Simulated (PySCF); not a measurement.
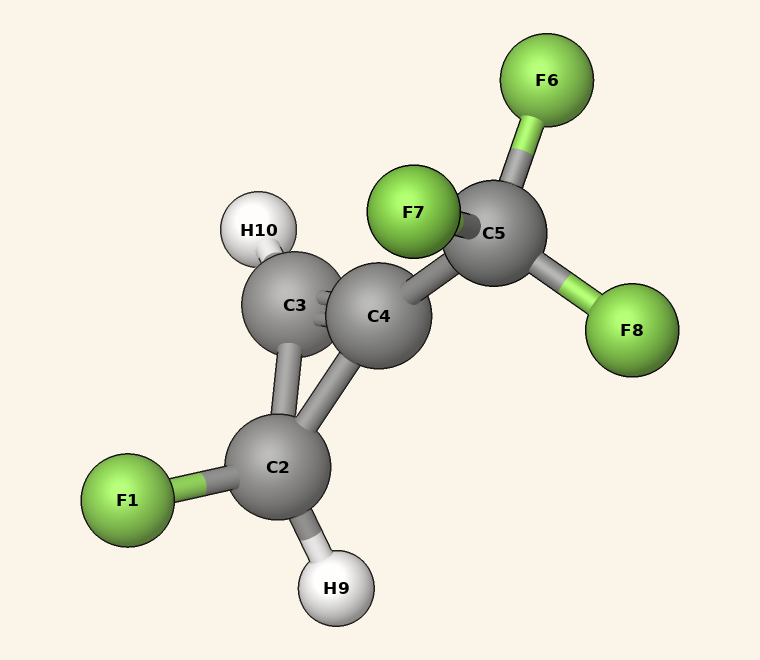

Computed geometry: PBE0-D3(BJ)/def2-SVP optimisation. No frequency run is at hand to confirm it as a minimum. Level of theory: delta-SCF UKS SCAN, def2-TZVP on the ionised atom, pcseg-1 elsewhere, spin-free X2C (PySCF 2.14.0).

Give the core-electron binding energies (to vacuum) of F1 1s, C2 1s, C3 1s, C4 1s, C5 1s, F6 1s.

```json
{"atom": "F1", "level": "1s", "binding energy (eV)": "693.3"}
{"atom": "C2", "level": "1s", "binding energy (eV)": "294.5"}
{"atom": "C3", "level": "1s", "binding energy (eV)": "292.6"}
{"atom": "C4", "level": "1s", "binding energy (eV)": "292.7"}
{"atom": "C5", "level": "1s", "binding energy (eV)": "299.2"}
{"atom": "F6", "level": "1s", "binding energy (eV)": "695.0"}
```

Cost: the PySCF run behind this (10 atoms in its input) took 31 s on one thread of Arm Neoverse V2, with a peak memory of 0.57 GiB. The host was shared with other jobs, which can slow a run.
